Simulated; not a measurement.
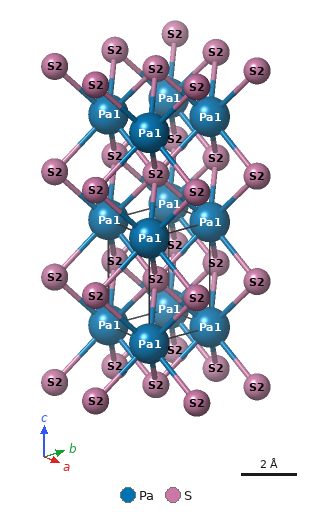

This is the input geometry for a relaxation of solid PaS (built on the WC type). A ball-and-stick model of the cell of the calculation, repeated 1 × 1 × 2 with one cell outlined, seen slightly off an axis.

Level of theory: DFT PBE+U, scalar-relativistic, plane waves, PAW.

The input:
```yaml
crystal:
  lattice:
    - [3.7178707899, 0.0, 0.0]
    - [-1.8589353949, 3.219770552, 0.0]
    - [0.0, 0.0, 3.9246225244]
  atoms:
    - { symbol: Pa, position: [0.0, 0.0, -2.345e-07], spin: 1.02 }
    - { symbol: S, position: [0.6666666667, 0.3333333333, 0.5000002345] }
basis:
  ecutwfc: 420
  ecutrho_ratio: 4
kpoints:
  mp_grid: { grid: [10, 10, 8] }
hamiltonian:
  xc: pbe
  hubbard: { sites: [{ species: Pa, l: f, u_eff: 3.0 }] }
scf:
  occupations: { method: gaussian, width: 0.05 }
  lower_state_search: "off"
output:
  forces: true
  stress: true
  eigenvalues: true
  populations: true
magnetization:
  spin_polarized: true
relax:
  f_tol: 0.01
  max_steps: 40
  cell: { stress_tol: 0.1, fix: [volume] }
checkpoint:
  read: start.run
  write: ck
  compress: false
  write_wavefunctions: false
  write_every: 100000
```

Question: Where does the relaxation end?

Answer: After 2 accepted moves (3 points after the start) the energy has fallen by 0.2 meV per atom. Pressure: 0.04 GPa at the start and 0.11 GPa at the end. The SCF was repeated once at an unchanged geometry on a basis and grid sized afresh for the cell, which shifted the energy by less than 0.05 meV per atom at most. No atom moves by more than 0.005 Å relative to the cell. The drawn cell changes at constant volume: a = b 3.718 → 3.727 Å (+0.3 %), c 3.925 → 3.904 Å (−0.5 %). The space group stays P-6m2 (No. 187).

The structure at the end:

```
Pa S
1.0
     3.72745    0.00000    0.00000
    -1.86373    3.22807    0.00000
     0.00000    0.00000    3.90447
Pa S
1 1
Direct
  0.00000 0.00000 0.00000
  0.66667 0.33333 0.50000
```

Time and hardware: the PBE+U fixed-volume relaxation behind this (2 atoms in its input) needed 2.1 min on 2 threads (processor not recorded). The program was a development build.
